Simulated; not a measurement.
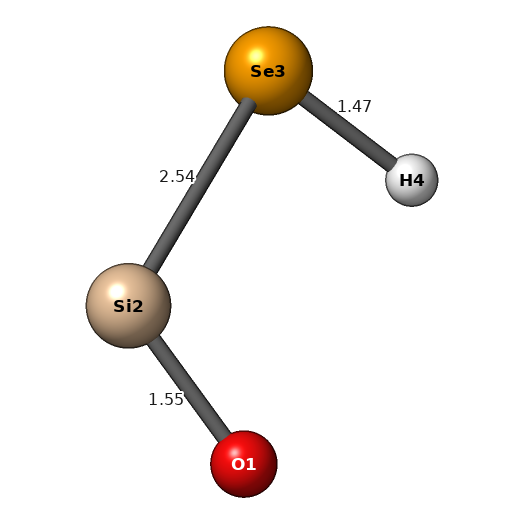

Bond lengths are marked in Å; every bond is drawn as one stick. State: charge −1, singlet. Computed geometry: PBE0-D4/def2-TZVPD optimisation. No frequency run is at hand to confirm it as a minimum.

Assign a bond order to each marked bond.

O1–Si2 double; Si2–Se3 single; Se3–H4 single. This is one Lewis structure.

Write the SMILES.

O=[Si-][SeH]

Time and hardware: the PBE0-D4/def2-TZVPD relaxation behind this (4 atoms in its input) needed 31 s (wall time) on 2 threads of Arm Neoverse V1. The host was shared, so the time is rough. The program was a development build.
